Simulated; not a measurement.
# O on Hf(0001): change of the work function, part 2 of 5

Aim: the work function of Hf(0001) at several coverages of O (fcc site), and the dipole that each adsorbate carries.

Plane-wave DFT, PBE, built-in PAW (the session's first sound run).

So far, work function, upper face (eV): step 2 (the clean slab) 4.33.

## (3) Adsorbate added, k-mesh 4×4×1, coverage 0.111 ML

System of this step: O/Hf(0001). The cell holds 37 atoms: 36 Hf and 1 O. Cell: a = 9.600 Å, b = 9.600 Å, c = 27.099 Å, α = 90.0°, β = 90.0°, γ = 60.0°. Vacuum lies along c.

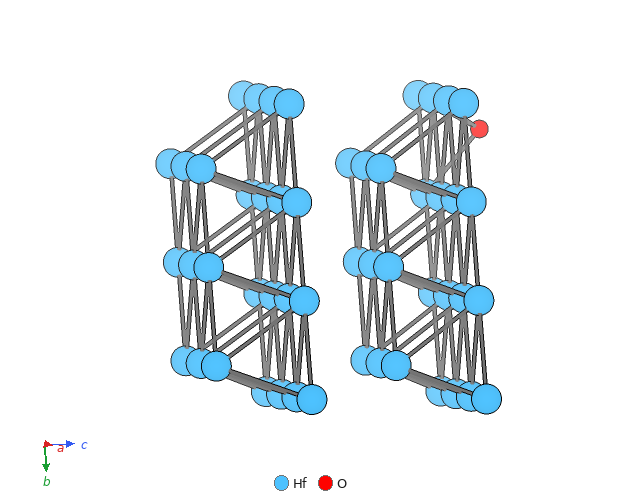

The cell of this step (hafnium blue, oxygen red). Some periodic images of atoms are drawn too.

The clean slab as it ended is repeated in the plane and the adsorbate is set on one face; the cell's size fixes the coverage, and the k-mesh shrinks with it to keep the sampling density about even. Adsorbate and upper layers relax, since the dipole depends on the height.

Input file input.yaml:

```yaml
crystal:
  lattice:
    - [9.6, 0.0, 0.0]
    - [4.8, 8.3138438763, 0.0]
    - [0.0, 0.0, 27.0994672714]
  atoms:
    - { symbol: Hf, position: [0.2222222222, 0.2222222222, 0.3321098496] }
    - { symbol: Hf, position: [0.0, 0.0, 0.4255138997] }
    - { symbol: Hf, position: [0.2222222222, 0.2222222222, 0.5230419311] }
    - { symbol: Hf, position: [0.0, 0.0, 0.6107855826] }
    - { symbol: Hf, position: [0.2222222222, 0.5555555556, 0.3321098496] }
    - { symbol: Hf, position: [0.0, 0.3333333333, 0.4255138997] }
    - { symbol: Hf, position: [0.2222222222, 0.5555555556, 0.5230419311] }
    - { symbol: Hf, position: [0.0, 0.3333333333, 0.6107855826] }
    - { symbol: Hf, position: [0.2222222222, 0.8888888889, 0.3321098496] }
    - { symbol: Hf, position: [0.0, 0.6666666667, 0.4255138997] }
    - { symbol: Hf, position: [0.2222222222, 0.8888888889, 0.5230419311] }
    - { symbol: Hf, position: [0.0, 0.6666666667, 0.6107855826] }
    - { symbol: Hf, position: [0.5555555556, 0.2222222222, 0.3321098496] }
    - { symbol: Hf, position: [0.3333333333, 0.0, 0.4255138997] }
    - { symbol: Hf, position: [0.5555555556, 0.2222222222, 0.5230419311] }
    - { symbol: Hf, position: [0.3333333333, 0.0, 0.6107855826] }
    - { symbol: Hf, position: [0.5555555556, 0.5555555556, 0.3321098496] }
    - { symbol: Hf, position: [0.3333333333, 0.3333333333, 0.4255138997] }
    - { symbol: Hf, position: [0.5555555556, 0.5555555556, 0.5230419311] }
    - { symbol: Hf, position: [0.3333333333, 0.3333333333, 0.6107855826] }
    - { symbol: Hf, position: [0.5555555556, 0.8888888889, 0.3321098496] }
    - { symbol: Hf, position: [0.3333333333, 0.6666666667, 0.4255138997] }
    - { symbol: Hf, position: [0.5555555556, 0.8888888889, 0.5230419311] }
    - { symbol: Hf, position: [0.3333333333, 0.6666666667, 0.6107855826] }
    - { symbol: Hf, position: [0.8888888889, 0.2222222222, 0.3321098496] }
    - { symbol: Hf, position: [0.6666666667, 0.0, 0.4255138997] }
    - { symbol: Hf, position: [0.8888888889, 0.2222222222, 0.5230419311] }
    - { symbol: Hf, position: [0.6666666667, 0.0, 0.6107855826] }
    - { symbol: Hf, position: [0.8888888889, 0.5555555556, 0.3321098496] }
    - { symbol: Hf, position: [0.6666666667, 0.3333333333, 0.4255138997] }
    - { symbol: Hf, position: [0.8888888889, 0.5555555556, 0.5230419311] }
    - { symbol: Hf, position: [0.6666666667, 0.3333333333, 0.6107855826] }
    - { symbol: Hf, position: [0.8888888889, 0.8888888889, 0.3321098496] }
    - { symbol: Hf, position: [0.6666666667, 0.6666666667, 0.4255138997] }
    - { symbol: Hf, position: [0.8888888889, 0.8888888889, 0.5230419311] }
    - { symbol: Hf, position: [0.6666666667, 0.6666666667, 0.6107855826] }
    - { symbol: O, position: [0.1111111111, 0.1111111111, 0.6678901504] }
kpoints:
  mp_grid: { grid: [4, 4, 1] }
hamiltonian:
  xc: pbe
scf:
  occupations: { method: fermi_dirac, width: 0.1 }
  convergence: { dr2_threshold: 1.0e-08 }
efield:
  axis: 3
  dipole_correction: true
  ramp_position: 0.97
  ramp_width: 0.06
relax:
  f_tol: 0.02
  max_steps: 60
  constraints:
    - { sites: [0, 1, 4, 5, 8, 9, 12, 13, 16, 17, 20, 21, 24, 25, 28, 29, 32, 33] }
output:
  bader: true
  write_potential: true
  write_density: true
  volumetric_format: npy
```

Command:

```
$ dft run input.yaml --threads 4 --pin off --max-ram 12288MiB --backend cpu --events-out ev --progress --plain --runs-dir out
```

Numbers of over 12 decimals in the logs are rounded to 6 here.

The log of the run:

```text
[...]
Crystal: 37 atoms, lattice volume = 2162.887 Å³
Basis set: ecut = 420 eV, 42121 PW (Γ), exchange–correlation on 144×144×384 points (8 copies of the dense FFT grid, shifted against one another)
Bands: 566, of which v1, the nominal top of the filled ones, is band 471 counted from 1 (470 counted from 0)
Symmetry: 6 space group operations
[...]
k-points: 4 of 16 (time reversal used)
[...]
SCF iter   1: F=—  HF=-566521.776171 eV  |F-HF|=—  |Δ(HF+E_count)|=         —  Δρ=6.43e-3  dr2=1.88e1  ethr=1.77e-3  p=-0.139 e·Å  D=-1.16e-2 V/Å  ΔV_dip=0.31 eV  dr2_dipole=4.12e-1  V_vac-E_F(+/−)=4.76/4.45 eV  ⟨swp⟩=6.0  Hψ=8324  notcnv=0  defer=43
[...]
SCF iter  12: F=-566521.335773 eV  HF=-566521.335772 eV  |F-HF|=2.19e-8  |Δ(HF+E_count)|=   4.78e-8  Δρ=2.10e-7  dr2=1.50e-9  ethr=1.06e-12  p=-0.064 e·Å  D=-5.33e-3 V/Å  ΔV_dip=0.14 eV  dr2_dipole=5.26e-12  V_vac-E_F(+/−)=4.52/4.37 eV  ⟨swp⟩=10.8  Hψ=21950  notcnv=0
SCF 1 converged in 12 iterations: F = -566521.335773 eV  dr2 = 1.50e-9
[...]
relax step   1: F+E_penalty+E_count = -566521.33577250 eV  Δ(F+E_penalty+E_count) = +0.000e0 eV  max|allowed force component| = 4.354e0 eV/Å  Δτ_max = 0.0000 Å  (12 SCF iters, accepted)
[...]
SCF iter  11: F=-566522.470035 eV  HF=-566522.470035 eV  |F-HF|=4.31e-9  |Δ(HF+E_count)|=   1.56e-8  Δρ=2.67e-7  dr2=4.33e-9  ethr=1.06e-12  p=0.021 e·Å  D=1.77e-3 V/Å  ΔV_dip=-0.05 eV  dr2_dipole=5.93e-10  V_vac-E_F(+/−)=4.33/4.37 eV  ⟨swp⟩=12.0  Hψ=19962  notcnv=0
SCF 2 converged in 11 iterations: F = -566522.470035 eV  dr2 = 4.33e-9
relax step   2: F+E_penalty+E_count = -566522.47003544 eV  Δ(F+E_penalty+E_count) = -1.134e0 eV  max|allowed force component| = 2.847e0 eV/Å  Δτ_max = 0.1949 Å  (11 SCF iters, accepted)
SCF iter   1: F=—  HF=-566522.972844 eV  |F-HF|=—  |Δ(HF+E_count)|=         —  Δρ=2.74e-3  dr2=2.32e-1  ethr=4.67e-4  p=0.021 e·Å  D=1.77e-3 V/Å  ΔV_dip=-0.05 eV  dr2_dipole=6.43e-3  V_vac-E_F(+/−)=4.32/4.37 eV  ⟨swp⟩=4.0  Hψ=5533  notcnv=0  defer=79
[...]
SCF iter  10: F=-566522.900110 eV  HF=-566522.900110 eV  |F-HF|=9.66e-9  |Δ(HF+E_count)|=   4.67e-8  Δρ=2.91e-7  dr2=3.96e-9  ethr=1.06e-12  p=0.070 e·Å  D=5.83e-3 V/Å  ΔV_dip=-0.16 eV  dr2_dipole=2.70e-10  V_vac-E_F(+/−)=4.22/4.37 eV  ⟨swp⟩=11.8  Hψ=21163  notcnv=0
SCF 3 converged in 10 iterations: F = -566522.900110 eV  dr2 = 3.96e-9
relax step   3: F+E_penalty+E_count = -566522.90010985 eV  Δ(F+E_penalty+E_count) = -4.301e-1 eV  max|allowed force component| = 6.648e-1 eV/Å  Δτ_max = 0.1949 Å  (10 SCF iters, accepted)
[...]
relax step   4: F+E_penalty+E_count = -566522.92902267 eV  Δ(F+E_penalty+E_count) = -2.891e-2 eV  max|allowed force component| = 3.238e-1 eV/Å  Δτ_max = 0.1124 Å  (10 SCF iters, accepted)
[...]
relax step   5: F+E_penalty+E_count = -566522.93866267 eV  Δ(F+E_penalty+E_count) = -9.640e-3 eV  max|allowed force component| = 9.875e-2 eV/Å  Δτ_max = 0.0227 Å  (9 SCF iters, accepted)
[...]
relax step   6: F+E_penalty+E_count = -566522.93918365 eV  Δ(F+E_penalty+E_count) = -5.210e-4 eV  max|allowed force component| = 3.169e-2 eV/Å  Δτ_max = 0.0109 Å  (8 SCF iters, accepted)
SCF iter   1: F=—  HF=-566522.939602 eV  |F-HF|=—  |Δ(HF+E_count)|=         —  Δρ=1.51e-4  dr2=2.60e-3  ethr=2.94e-6  p=0.080 e·Å  D=6.67e-3 V/Å  ΔV_dip=-0.18 eV  dr2_dipole=2.68e-8  V_vac-E_F(+/−)=4.19/4.37 eV  ⟨swp⟩=2.0  Hψ=2906  notcnv=0  defer=77
[...]
SCF iter   8: F=-566522.939547 eV  HF=-566522.939547 eV  |F-HF|=3.49e-9  |Δ(HF+E_count)|=   2.99e-8  Δρ=1.80e-7  dr2=1.05e-9  ethr=1.06e-12  p=0.079 e·Å  D=6.64e-3 V/Å  ΔV_dip=-0.18 eV  dr2_dipole=1.25e-11  V_vac-E_F(+/−)=4.19/4.37 eV  ⟨swp⟩=11.0  Hψ=19964  notcnv=0
SCF 7 converged in 8 iterations: F = -566522.939547 eV  dr2 = 1.05e-9
relax step   7: F+E_penalty+E_count = -566522.93954695 eV  Δ(F+E_penalty+E_count) = -3.633e-4 eV  max|allowed force component| = 1.931e-3 eV/Å  Δτ_max = 0.0051 Å  (8 SCF iters, accepted)
NSCF: frozen V_eff on 4 k-points
[...]
SCF converged after 8 iterations
Free energy (F): -566522.939547 eV
[...]
Internal energy: -566521.213087 eV  (E = F + TS)
E sigma→0 (E₀):  -566522.076317 eV
Entropy (-TS):   -1.726460 eV (-46.661 meV/atom)
Fermi energy:    4.868377 eV
Dipole field:    D = 0.006637 V/Å  (p = 0.079333 e·Å, saw-weighted, corrected)
Work function:   Φ+ = 4.1939 eV   Φ− = 4.3738 eV
[...]
--- Forces (eV/Å), atoms counted from 1 ---
  atom   1  Hf     0.01114685     0.00643563     0.64097749
  atom   2  Hf    -0.01550046    -0.00894920    -0.47992764
  atom   3  Hf     0.00167217     0.00096543    -0.00028921
  atom   4  Hf     0.00009518     0.00005495     0.00114867
  atom   5  Hf    -0.00115147     0.00066480     0.66329778
  atom   6  Hf    -0.00000000     0.01789839    -0.47992764
  atom   7  Hf    -0.00056273     0.00032489    -0.00049771
  atom   8  Hf    -0.00000000    -0.00010990     0.00114867
  atom   9  Hf     0.00000000    -0.01287127     0.64097749
  atom  10  Hf    -0.02353758     0.01358943    -0.76646621
  atom  11  Hf    -0.00000000    -0.00193086    -0.00028921
  atom  12  Hf    -0.00085059     0.00049109    -0.00090036
  atom  13  Hf     0.00000000    -0.00132960     0.66329778
  atom  14  Hf     0.01550046    -0.00894920    -0.47992764
  atom  15  Hf     0.00000000    -0.00064979    -0.00049771
  atom  16  Hf    -0.00009518     0.00005495     0.00114867
  atom  17  Hf     0.00115147     0.00066480     0.66329778
  atom  18  Hf    -0.03783195    -0.02184229    -0.70347810
  atom  19  Hf     0.00056273     0.00032489    -0.00049771
  atom  20  Hf    -0.00117346    -0.00067749     0.00096784
  atom  21  Hf     0.00403946    -0.00233218     0.64617434
  atom  22  Hf    -0.00000000     0.04368458    -0.70347810
  atom  23  Hf    -0.00071860     0.00041488    -0.00036870
  atom  24  Hf     0.00000000     0.00135499     0.00096784
  atom  25  Hf    -0.01114685     0.00643563     0.64097749
  atom  26  Hf    -0.00000000    -0.02717885    -0.76646621
  atom  27  Hf    -0.00167217     0.00096543    -0.00028921
  atom  28  Hf     0.00000000    -0.00098218    -0.00090036
  atom  29  Hf     0.00000000     0.00466437     0.64617434
  atom  30  Hf     0.03783195    -0.02184229    -0.70347810
  atom  31  Hf    -0.00000000    -0.00082977    -0.00036870
  atom  32  Hf     0.00117346    -0.00067749     0.00096784
  atom  33  Hf    -0.00403946    -0.00233218     0.64617434
  atom  34  Hf     0.02353758     0.01358943    -0.76646621
  atom  35  Hf     0.00071860     0.00041488    -0.00036870
  atom  36  Hf     0.00085059     0.00049109    -0.00090036
  atom  37  O     -0.00000000    -0.00000000    -0.00192793
  max |Σ_I F_I| component: 1.33e-5 eV/Å
--- Band table (eV) ---
  k-point 0: bands = [... 467 lower, 4.8388, 4.8529, 4.8529, 4.8540, 4.9033, 4.9125, 4.9125, 4.9618, ... 91 higher]
  k-point 1: bands = [... 467 lower, 4.7598, 4.8267, 4.8399, 4.8670, 4.8719, 4.8885, 4.9374, 4.9684, ... 91 higher]
  k-point 2: bands = [... 467 lower, 4.7328, 4.7430, 4.7992, 4.8390, 4.8742, 4.9030, 4.9423, 4.9595, ... 91 higher]
  k-point 3: bands = [... 467 lower, 4.6695, 4.8011, 4.8232, 4.8662, 4.9111, 4.9220, 4.9769, 4.9975, ... 91 higher]
--- Relaxed structure (7 steps of the walk, 7 accepted, 0 SCFs on fresh bases) ---
  F+E_penalty+E_count = -566522.93954695 eV   max|allowed force component| = 1.931e-3 eV/Å
  atoms:
    - { symbol: Hf, position: [0.222222, 0.222222, 0.332110] }
    - { symbol: Hf, position: [1.1111101403313754e-11, 1.1111101403313758e-11, 0.425514] }
    - { symbol: Hf, position: [0.221277, 0.221277, 0.523658] }
    - { symbol: Hf, position: [0.000672493, 0.000672493, 0.614821] }
    - { symbol: Hf, position: [0.222222, 0.555556, 0.332110] }
    - { symbol: Hf, position: [1.1111112030448567e-11, 0.333333, 0.425514] }
    - { symbol: Hf, position: [0.221483, 0.555925, 0.521748] }
    - { symbol: Hf, position: [0.000672493, 0.331988, 0.614821] }
    - { symbol: Hf, position: [0.222222, 0.888889, 0.332110] }
    - { symbol: Hf, position: [-2.2222224060897133e-11, 0.666667, 0.425514] }
    - { symbol: Hf, position: [0.221277, 0.890780, 0.523658] }
    - { symbol: Hf, position: [0.00400673, 0.664663, 0.610427] }
    - { symbol: Hf, position: [0.555556, 0.222222, 0.332110] }
    - { symbol: Hf, position: [0.333333, 1.1111101403313758e-11, 0.425514] }
    - { symbol: Hf, position: [0.555925, 0.221483, 0.521748] }
    - { symbol: Hf, position: [0.331988, 0.000672493, 0.614821] }
    - { symbol: Hf, position: [0.555556, 0.555556, 0.332110] }
    - { symbol: Hf, position: [0.333333, 0.333333, 0.425514] }
    - { symbol: Hf, position: [0.555925, 0.555925, 0.521748] }
    - { symbol: Hf, position: [0.335535, 0.335535, 0.609685] }
    - { symbol: Hf, position: [0.555556, 0.888889, 0.332110] }
    - { symbol: Hf, position: [0.333333, 0.666667, 0.425514] }
    - { symbol: Hf, position: [0.555875, 0.888729, 0.523007] }
    - { symbol: Hf, position: [0.335535, 0.662264, 0.609685] }
    - { symbol: Hf, position: [0.888889, 0.222222, 0.332110] }
    - { symbol: Hf, position: [0.666667, -2.2222234688031943e-11, 0.425514] }
    - { symbol: Hf, position: [0.890780, 0.221277, 0.523658] }
    - { symbol: Hf, position: [0.664663, 0.00400673, 0.610427] }
    - { symbol: Hf, position: [0.888889, 0.555556, 0.332110] }
    - { symbol: Hf, position: [0.666667, 0.333333, 0.425514] }
    - { symbol: Hf, position: [0.888729, 0.555875, 0.523007] }
    - { symbol: Hf, position: [0.662264, 0.335535, 0.609685] }
    - { symbol: Hf, position: [0.888889, 0.888889, 0.332110] }
    - { symbol: Hf, position: [0.666667, 0.666667, 0.425514] }
    - { symbol: Hf, position: [0.888729, 0.888729, 0.523007] }
    - { symbol: Hf, position: [0.664663, 0.664663, 0.610427] }
    - { symbol: O, position: [0.111111, 0.111111, 0.650255] }
--- Bader charges: 37 sites ---
  site symbol  charge [e]  shift [e]
     0     Hf     -0.0583     0.0000
     1     Hf      0.0570     0.0000
     2     Hf      0.1023     0.0000
     3     Hf      0.4582     0.0011
     4     Hf     -0.0576     0.0000
     5     Hf      0.0570     0.0000
     6     Hf      0.1235     0.0000
     7     Hf      0.4582     0.0011
     8     Hf     -0.0583     0.0000
     9     Hf      0.0515     0.0000
    10     Hf      0.1023     0.0000
    11     Hf     -0.1865     0.0000
    12     Hf     -0.0576     0.0000
    13     Hf      0.0570     0.0000
    14     Hf      0.1235     0.0000
    15     Hf      0.4582     0.0011
    16     Hf     -0.0576     0.0000
    17     Hf      0.0461     0.0000
    18     Hf      0.1235     0.0000
    19     Hf     -0.1275     0.0000
    20     Hf     -0.0596     0.0000
    21     Hf      0.0461     0.0000
    22     Hf      0.0910     0.0000
    23     Hf     -0.1275     0.0000
    24     Hf     -0.0583     0.0000
    25     Hf      0.0515     0.0000
    26     Hf      0.1023     0.0000
    27     Hf     -0.1865     0.0000
    28     Hf     -0.0596     0.0000
    29     Hf      0.0461     0.0000
    30     Hf      0.0910     0.0000
    31     Hf     -0.1275     0.0000
    32     Hf     -0.0596     0.0000
    33     Hf      0.0515     0.0000
    34     Hf      0.0910     0.0000
    35     Hf     -0.1865     0.0000
    36      O     -1.3199     0.0034
  estimated error of the sums over rays = 6.5e-4 e
```

The job ended after 39 min (4 threads of Arm Neoverse V1, shared host; peak memory 7.2 GiB).

The steps of the relaxation:

| step | energy less that of the first step (eV) | largest force component (eV/Å) |
| --- | --- | --- |
| 1 | 0.0000 | 4.3543 |
| 2 | -1.1343 | 2.8471 |
| 3 | -1.5643 | 0.6648 |
| 4 | -1.5932 | 0.3238 |
| 5 | -1.6029 | 0.0988 |
| 6 | -1.6034 | 0.0317 |
| 7 | -1.6038 | 0.0019 |

Forces are held to the 6 operations that the run works with; a distortion that breaks them can't arise in this run.

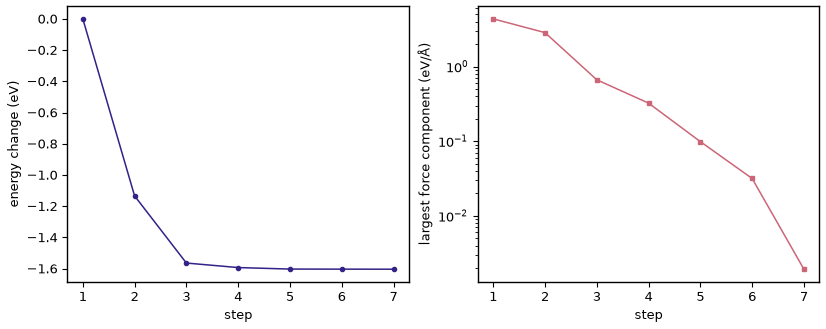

Energy and largest force along the relaxation.

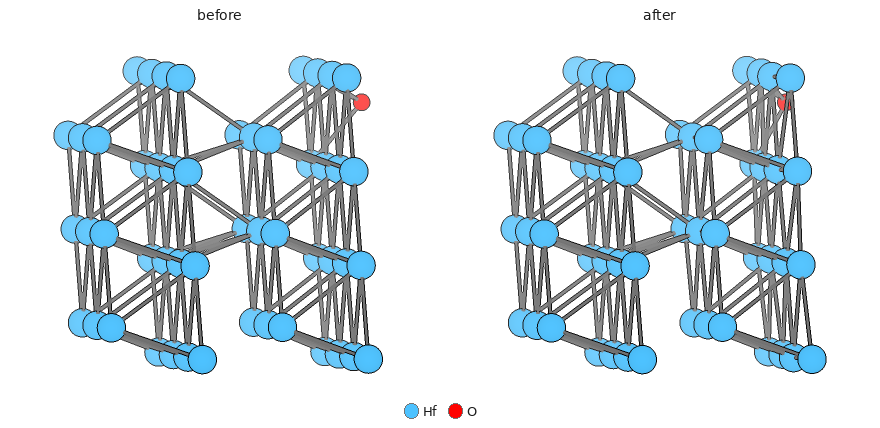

Before and after, at one scale.

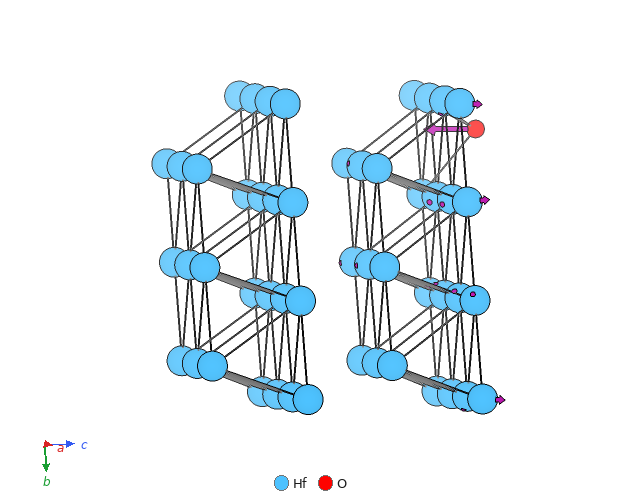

Displacements in the relaxation, exaggerated; the longest in the cell stands for 0.48 Å. Some periodic images of atoms are drawn too.

The atoms that moved most (Å):

| atom | dx | dy | dz | length |
| --- | --- | --- | --- | --- |
| O37 | 0.000 | 0.000 | -0.478 | 0.478 |
| Hf8 | 0.000 | -0.011 | 0.109 | 0.110 |
| Hf16 | -0.010 | 0.006 | 0.109 | 0.110 |
| Hf4 | 0.010 | 0.006 | 0.109 | 0.110 |
| Hf32 | -0.032 | 0.018 | -0.030 | 0.047 |
| Hf24 | 0.000 | -0.037 | -0.030 | 0.047 |
| Hf20 | 0.032 | 0.018 | -0.030 | 0.047 |
| Hf19 | 0.005 | 0.003 | -0.035 | 0.036 |

The relaxed structure:

```cif
data_structure
_symmetry_space_group_name_H-M 'P 1'
_symmetry_Int_Tables_number 1
_cell_length_a 9.6000
_cell_length_b 9.6000
_cell_length_c 27.0995
_cell_angle_alpha 90.000
_cell_angle_beta 90.000
_cell_angle_gamma 60.000
_cell_volume 2162.89
loop_
_atom_site_label
_atom_site_type_symbol
_atom_site_fract_x
_atom_site_fract_y
_atom_site_fract_z
_atom_site_occupancy
Hf1 Hf 0.22222 0.22222 0.33211 1
Hf2 Hf 0.00000 0.00000 0.42551 1
Hf3 Hf 0.22128 0.22128 0.52366 1
Hf4 Hf 0.00067 0.00067 0.61482 1
Hf5 Hf 0.22222 0.55556 0.33211 1
Hf6 Hf 0.00000 0.33333 0.42551 1
Hf7 Hf 0.22148 0.55593 0.52175 1
Hf8 Hf 0.00067 0.33199 0.61482 1
Hf9 Hf 0.22222 0.88889 0.33211 1
Hf10 Hf 0.00000 0.66667 0.42551 1
Hf11 Hf 0.22128 0.89078 0.52366 1
Hf12 Hf 0.00401 0.66466 0.61043 1
Hf13 Hf 0.55556 0.22222 0.33211 1
Hf14 Hf 0.33333 0.00000 0.42551 1
Hf15 Hf 0.55593 0.22148 0.52175 1
Hf16 Hf 0.33199 0.00067 0.61482 1
Hf17 Hf 0.55556 0.55556 0.33211 1
Hf18 Hf 0.33333 0.33333 0.42551 1
Hf19 Hf 0.55593 0.55593 0.52175 1
Hf20 Hf 0.33553 0.33553 0.60969 1
Hf21 Hf 0.55556 0.88889 0.33211 1
Hf22 Hf 0.33333 0.66667 0.42551 1
Hf23 Hf 0.55588 0.88873 0.52301 1
Hf24 Hf 0.33553 0.66226 0.60969 1
Hf25 Hf 0.88889 0.22222 0.33211 1
Hf26 Hf 0.66667 0.00000 0.42551 1
Hf27 Hf 0.89078 0.22128 0.52366 1
Hf28 Hf 0.66466 0.00401 0.61043 1
Hf29 Hf 0.88889 0.55556 0.33211 1
Hf30 Hf 0.66667 0.33333 0.42551 1
Hf31 Hf 0.88873 0.55588 0.52301 1
Hf32 Hf 0.66226 0.33553 0.60969 1
Hf33 Hf 0.88889 0.88889 0.33211 1
Hf34 Hf 0.66667 0.66667 0.42551 1
Hf35 Hf 0.88873 0.88873 0.52301 1
Hf36 Hf 0.66466 0.66466 0.61043 1
O37 O 0.11111 0.11111 0.65026 1
```

Numbers from this step:

```
energy at zero smearing        : -566522.0763 eV
work function, upper face      : 4.194 eV
work function, lower face      : 4.374 eV
dipole along the normal        : 0.07933 e·Å
step between the vacuum levels : -0.1799 eV
```

Running mean over 2.5312 Å of the planar mean; the ramp of the sawtooth is left out. Electron's electrostatic potential energy less the Fermi level against z:

| z (Å) | electron's electrostatic potential energy less the Fermi level (eV) |
| --- | --- |
| 4 | 4.37 |
| 5 | 4.35 |
| 6 | 4.12 |
| 7 | 2.30 |
| 8 | -4.05 |
| 9 | -7.41 |
| 10 | -7.30 |
| 11 | -7.26 |
| 12 | -7.08 |
| 13 | -6.69 |
| 14 | -7.21 |
| 15 | -7.91 |
| 16 | -7.89 |
| 17 | -7.09 |
| 18 | -1.43 |
| 19 | 3.26 |
| 20 | 4.11 |
| 21 | 4.19 |
| 22 | 4.19 |
| 23 | 4.19 |

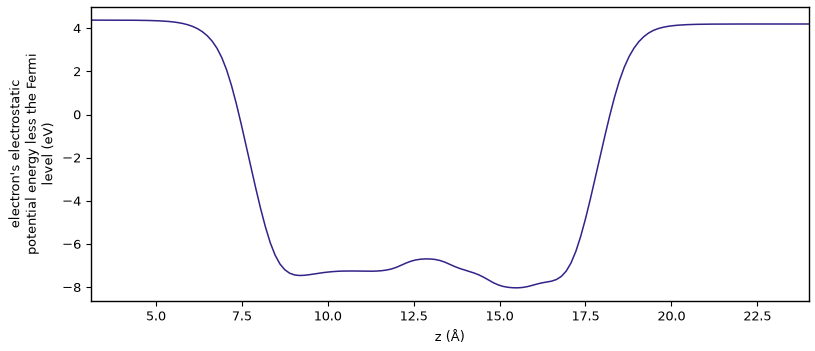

Electron's electrostatic potential energy less the Fermi level, plotted against z.

The relaxation took 7 steps and lowered the energy by 1.6 eV; the largest force on the free atoms ends at 0.0019 eV/Å.

The covered face has 4.19 eV, -0.13 eV against the clean one; the bare back face has moved by -0.01 eV, a measure of how thin the slab is.

[end of part 2 of 5]

[Logs are printed without paths, hosts, clocks, repeated set-up lines and the standing remarks that a program may print on its own settings, such as how far it seeks lower states.]

[Hosts, paths, dates, database ids (printed as entryN), source tags and the programs' standing remarks are cut or masked in the printed files.]

[Maps of the electrostatic potential energy from the program leave out the sawtooth potential of an applied field or a dipole correction, so their vacuum need not be flat; planar profiles and work functions include it.]
